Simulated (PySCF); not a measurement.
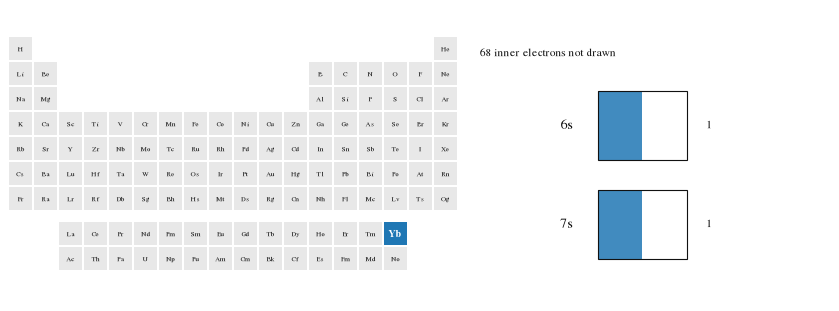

Left, the place of ytterbium in the periodic table; right, the outer shells of the nominal configuration: a box for each of the 2l + 1 orbitals, shaded by the share of the shell that is filled, with the electron count at the right.

**Run report: Yb, atomic calculation**

- system: Yb, configuration 1s2 2s2 2p6 3s2 3p6 3d10 4s2 4p6 4d10 4f14 5s2 5p6 6s1 7s1, multiplicity 3.
- method: unrestricted MN15, ANO-RCC-VTZP, spin-free X2C-1e, Gaussian nucleus (PySCF)

The input:
```python
from pyscf import gto, scf, dft, mp, cc
import basis_set_exchange as bse
mol = gto.M(atom="Yb 0 0 0", charge=0, spin=2, symmetry="D2h",
            basis=gto.basis.parse(bse.get_basis("ANO-RCC-VTZP", elements=["Yb"], fmt="nwchem")),
            nucmod="G")
mf = dft.UKS(mol, xc="MN15").sfx2c1e()
mf.irrep_nelec = {'Ag': (11, 9), 'B1g': (2, 2), 'B2g': (2, 2), 'B3g': (2, 2), 'Au': (1, 1), 'B1u': (6, 6), 'B2u': (6, 6), 'B3u': (6, 6)}
mf.kernel()
```

The script is an equivalent of what the driver set up; the driver started from orbitals of its own, so the log can be shorter than this script's would be, and it computed the properties (radii, ⟨L²⟩, response) afterwards. It held the occupations shell by shell, which the script's counts by irreducible representation don't always enforce.

The program's output (extracts):
```
damping factor = 0
level_shift factor = 0
DIIS = <class 'pyscf.scf.diis.CDIIS'>
diis_start_cycle = 1
diis_space = 10
diis_damp = 0
SCF conv_tol = 1e-09
SCF conv_tol_grad = None
number electrons alpha = 36  beta = 34
XC functionals = MN15
    H. S. Yu, X. He, S. L. Li, and D. G. Truhlar.,  Chem. Sci. 7, 5032-5051 (2016)
    H. S. Yu, X. He, S. L. Li, and D. G. Truhlar.,  Chem. Sci. 7, 5032-5051 (2016)
cycle= 1 E= -14069.0345050474  delta_E= 0.0533  |g|= 1.34  |ddm|= 0.355
cycle= 2 E= -14068.4119058751  delta_E= 0.623  |g|= 3.22  |ddm|= 0.61
cycle= 3 E= -14069.1734023376  delta_E= -0.761  |g|= 0.0927  |ddm|= 0.406
cycle= 4 E= -14069.1743963854  delta_E= -0.000994  |g|= 0.025  |ddm|= 0.0235
cycle= 5 E= -14069.1744514892  delta_E= -5.51e-05  |g|= 0.000402  |ddm|= 0.00407
cycle= 6 E= -14069.1745604322  delta_E= -0.000109  |g|= 0.00347  |ddm|= 0.0507
cycle= 7 E= -14069.1744515104  delta_E= 0.000109  |g|= 6.66e-05  |ddm|= 0.0509
cycle= 8 E= -14069.1744515247  delta_E= -1.43e-08  |g|= 6.58e-05  |ddm|= 0.00111
cycle= 9 E= -14069.1744514872  delta_E= 3.75e-08  |g|= 1.38e-05  |ddm|= 0.00103
cycle= 10 E= -14069.1744514867  delta_E= 5.04e-10  |g|= 1.1e-05  |ddm|= 8.85e-05
converged SCF energy = -14069.1744514867  <S^2> = 2.000226  2S+1 = 3.0001506
```

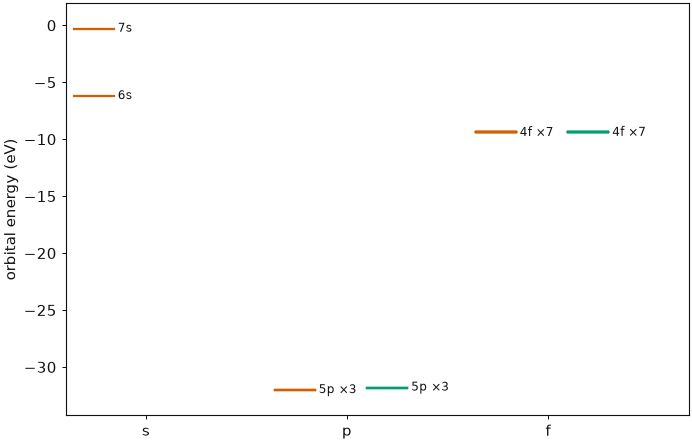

Orbital energies of the mean field, from the top down to −32.0 eV, by angular momentum, α spin at the left of each column and β at the right; ×n counts the orbitals under one label. Empty levels that the record names by l alone aren't drawn. The highest filled orbital is 7s α at −0.290 eV, the lowest empty one s β at −3.00 eV.

Key numbers:

- outcome: converged
- total energy: −14069.1745 hartree
- ⟨S²⟩: 2.000
- SCF iterations: 10
- hardware: 1 CPU thread, shared host
- CPU time: 5.9 s (integrals apart)

Remarks:

The driver held the occupations shell by shell, and empty p levels lie below the filled 7s. This is not the ground configuration of the species.
